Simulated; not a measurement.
# One shape, several levels: F2GeH (SMILES [F][GeH][F])

We compute a comparison of 3 runs (U-wB97X/3-21G, UB2PLYP/def2-SVP, UPBE0/def2-SVP) of F2GeH. 

The calculation is run with an electronic-structure code.

### 1 The system as given

F2GeH: 4 atoms, total charge 0, spin state doublet. As SMILES, `[F][GeH][F]`. The shape is that of a PBE0-D4/def2-TZVP optimisation.

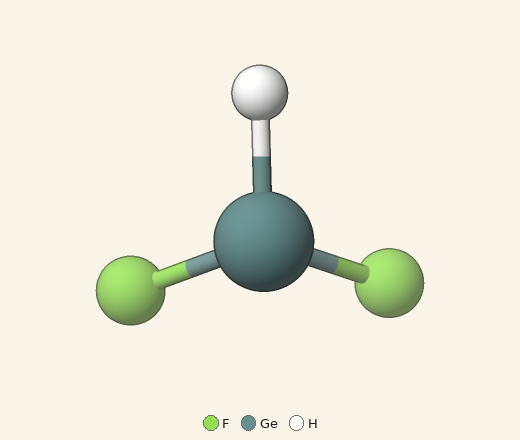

Viewed from a chosen angle; fluorine green, germanium teal, hydrogen white.

### 2 Energy and gradient at U-wB97X/3-21G (run 1)

Input file in.yaml:

```yaml
crystal:
  periodic: [false, false, false]
  atoms:
    - {symbol: F, position_ang: [-0.250300, -0.050400, 1.551900]}
    - {symbol: Ge, position_ang: [0.499400, -0.086500, -0.009500]}
    - {symbol: F, position_ang: [-0.446800, -1.234800, -0.896800]}
    - {symbol: H, position_ang: [0.253200, 1.311400, -0.665800]}
basis:
  gaussian: {orbitals: 3-21G-spherical.json}
total_charge: 0
magnetization: {spin_polarized: true, initial_magnetization: 1}
hamiltonian: {xc: {name: wB97X}}
accuracy: high
output: {forces: true, orbitals: {seedname: orbitals}}
```

The basis set 3-21G is read from a file made from the Basis Set Exchange's data (not shown).

Launch:

```
$ dft run in.yaml --threads 1 --pin off --max-ram 2610MiB --events-out events.jsonl --progress --plain --runs-dir runs
```

The program printed, cut to the lines that bear on the results:

```text
Warning: RAYON_NUM_THREADS=1 ignored (pool sized by the plan → 1); use --threads N
Functional definition: wB97X
  name "wB97X"
[...]
      + exact_x_lr(omega)
[...]
      + integral(e_c_pw_opposite_spin*poly(b97_u_opposite, 1, cos1, cos2, cos3, cos4))
698 factors; integrals over basis functions are off by at most 6.1e-9 eV
182 factors; integrals over basis functions are off by at most 2.0e-9 eV
[...]
mean field -61665.52093964 eV, -2266.1660961403 hartree, gradient 7.3e-8 eV, S^2 0.753450; 0 other end points of the search recorded, 0 dependent functions left out
[...]
reference -61665.52093738 eV, -2266.1660960575 hartree; 26, 25 occupied and 16, 17 virtual orbitals, 698 factors
Total energy: -61665.52093738 eV, -2266.1660960575 hartree
Atom 0 at    -0.250300    -0.050400     1.551900 Å, force     0.466210    -0.131168    -0.880309 eV/Å
Atom 1 at     0.499400    -0.086500    -0.009500 Å, force    -1.190426    -0.480684     0.329193 eV/Å
Atom 2 at    -0.446800    -1.234800    -0.896800 Å, force     0.582855     0.575073     0.580407 eV/Å
Atom 3 at     0.253200     1.311400    -0.665800 Å, force     0.141361     0.036779    -0.029291 eV/Å
Dipole moment:     0.384688     0.250164    -0.151915 e Å
```

Wall time 21 s (1 thread of Arm Neoverse V1, shared host); peak memory 0.43 GiB.

### 3 Energy and gradient at UB2PLYP/def2-SVP (run 2)

Input file molecule.yaml:

```yaml
crystal:
  periodic: [false, false, false]
  atoms:
    - {symbol: F, position_ang: [-0.250300, -0.050400, 1.551900]}
    - {symbol: Ge, position_ang: [0.499400, -0.086500, -0.009500]}
    - {symbol: F, position_ang: [-0.446800, -1.234800, -0.896800]}
    - {symbol: H, position_ang: [0.253200, 1.311400, -0.665800]}
basis:
  gaussian:
    orbitals: def2-SVP
magnetization:
  spin_polarized: true
  initial_magnetization: 1
hamiltonian:
  xc: {name: B2PLYP}
output: {forces: true, orbitals: {seedname: orbitals}}
accuracy: high
correlation:
  frozen_orbitals: {F: 1, Ge: 9, H: 0}
```

Launch:

```
$ dft run molecule.yaml --threads 1 --pin off --max-ram 2610MiB --events-out events.jsonl --progress --plain --runs-dir runs
```

The program printed, cut to the lines that bear on the results:

```text
Warning: RAYON_NUM_THREADS=1 ignored (pool sized by the plan → 1); use --threads N
Functional definition: B2PLYP
  name "B2PLYP"
[...]
1245 factors; integrals over basis functions are off by at most 3.9e-9 eV
[...]
mean field -61938.04723605 eV, -2276.1812528085 hartree, gradient 6.1e-8 eV, S^2 0.755330; 0 other end points of the search recorded, 0 dependent functions left out
11 core orbitals not correlated: weight in the atoms' cores, before any rotation towards them, 1.000 or more for the frozen orbitals, at most 0.000 for the correlated occupied ones
reference -61938.04725493 eV, -2276.1812535024 hartree; 15, 14 occupied and 39, 40 virtual orbitals, 1245 factors
second order -19.19177032 eV of doubles, -0.00000000 eV of singles
[...]
Total energy: -61943.22903292 eV, -2276.3716803311 hartree
Atom 0 at    -0.250300    -0.050400     1.551900 Å, force    -0.085598     0.002017     0.234420 eV/Å
Atom 1 at     0.499400    -0.086500    -0.009500 Å, force     0.167376     0.222119    -0.119744 eV/Å
Atom 2 at    -0.446800    -1.234800    -0.896800 Å, force    -0.115804    -0.176832    -0.134687 eV/Å
Atom 3 at     0.253200     1.311400    -0.665800 Å, force     0.034026    -0.047304     0.020011 eV/Å
Dipole moment:     0.397567     0.264421    -0.159850 e Å
```

It took 21 s on 1 thread of Arm Neoverse V1, shared host; peak memory 0.26 GiB.

### 4 Energy and gradient at UPBE0/def2-SVP (run 3)

Input file job.yaml:

```yaml
crystal:
  periodic: [false, false, false]
  atoms:
    - {symbol: F, position_ang: [-0.250300, -0.050400, 1.551900]}
    - {symbol: Ge, position_ang: [0.499400, -0.086500, -0.009500]}
    - {symbol: F, position_ang: [-0.446800, -1.234800, -0.896800]}
    - {symbol: H, position_ang: [0.253200, 1.311400, -0.665800]}
basis:
  gaussian: {orbitals: def2-SVP}
hamiltonian: {xc: {name: PBE0}}
accuracy: high
output: {forces: true, orbitals: {seedname: orbitals}}
magnetization: {spin_polarized: true, initial_magnetization: 1}
```

Launch:

```
$ dft run job.yaml --threads 1 --pin off --max-ram 2610MiB --events-out events.jsonl --progress --plain --runs-dir runs
```

The program printed, cut to the lines that bear on the results:

```text
Warning: RAYON_NUM_THREADS=1 ignored (pool sized by the plan → 1); use --threads N
Functional definition: PBE0
  name "PBE0"
[...]
1245 factors; integrals over basis functions are off by at most 3.9e-9 eV
[...]
mean field -61945.08112136 eV, -2276.4397433261 hartree, gradient 4.2e-8 eV, S^2 0.753099; 0 other end points of the search recorded, 0 dependent functions left out
[...]
reference -61945.08112343 eV, -2276.4397434018 hartree; 26, 25 occupied and 39, 40 virtual orbitals, 1245 factors
Total energy: -61945.08112343 eV, -2276.4397434018 hartree
Atom 0 at    -0.250300    -0.050400     1.551900 Å, force    -0.052711     0.000941     0.131336 eV/Å
Atom 1 at     0.499400    -0.086500    -0.009500 Å, force     0.115899     0.075823    -0.044871 eV/Å
Atom 2 at    -0.446800    -1.234800    -0.896800 Å, force    -0.069846    -0.099162    -0.074968 eV/Å
Atom 3 at     0.253200     1.311400    -0.665800 Å, force     0.006657     0.022399    -0.011497 eV/Å
Dipole moment:     0.393234     0.273666    -0.163973 e Å
```

Wall time 7.8 s (1 thread of Arm Neoverse V1, shared host); peak memory 0.25 GiB.

### 5 All runs side by side

```csv
run,level,frozen core orbitals,energy (Eh),dipole moment (D),HOMO energy (eV),LUMO energy (eV),wall time
1,U-wB97X/3-21G,–,-2266.166096,2.32,-9.07,-1.75,21 s
2,UB2PLYP/def2-SVP,11,-2276.371680,2.42,-8.65,-2.61,21 s
3,UPBE0/def2-SVP,–,-2276.439743,2.43,-7.42,-3.80,7.8 s
```

### 6 Outcome

| quantity | value |
| --- | --- |
| run 3: total energy | -2276.43974 Eh |
| run 3: dipole moment | 2.43 D |
| run 3: HOMO energy (highest over α and β) | -7.42 eV |
| run 3: LUMO energy (lowest over α and β) | -3.80 eV |
| run 3: ⟨S²⟩ | 0.753 |
| run 3: largest force on an atom | 0.146 eV/Å |

What this shows: The dipole moment runs from 2.32 D (U-wB97X/3-21G) to 2.43 D (UPBE0/def2-SVP). Basis or surroundings differ between these two runs. Totals of different functionals can't be ranked against each other. All runs together took 50 s, the longest 21 s.
